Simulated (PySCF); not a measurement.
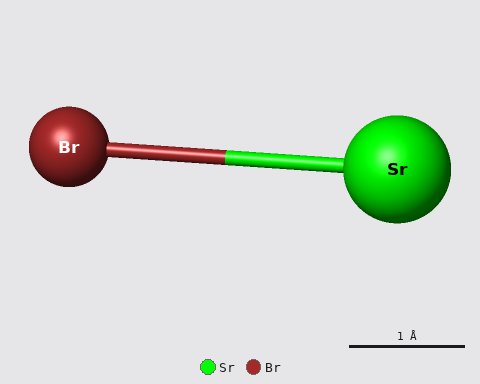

A diatomic species, drawn at its r2SCAN/3-21G bond length. State: charge +1, singlet. Program: PySCF 2.14.0; non-relativistic.

Give the equilibrium distance, the harmonic wavenumber and the dissociation energy to ground-configuration atoms with CCSD/3-21G; MP2/3-21G; PBE/3-21G; PBE0/3-21G; TPSS/3-21G; r2SCAN/3-21G; r2SCANh/3-21G.

The species is SrBr⁺.

| level | r_e (Å) | ω_e (cm⁻¹) | D_e (eV) |
| --- | --- | --- | --- |
| CCSD/3-21G | 2.963 | 200 | 1.80 |
| MP2/3-21G | 2.957 | 203 | 1.77 |
| PBE/3-21G | 2.943 | 195 | 2.34 |
| PBE0/3-21G | 2.918 | 204 | 2.25 |
| TPSS/3-21G | 2.936 | 199 | 2.49 |
| r2SCAN/3-21G | 2.929 | 204 | 2.43 |
| r2SCANh/3-21G | 2.922 | 206 | 2.38 |
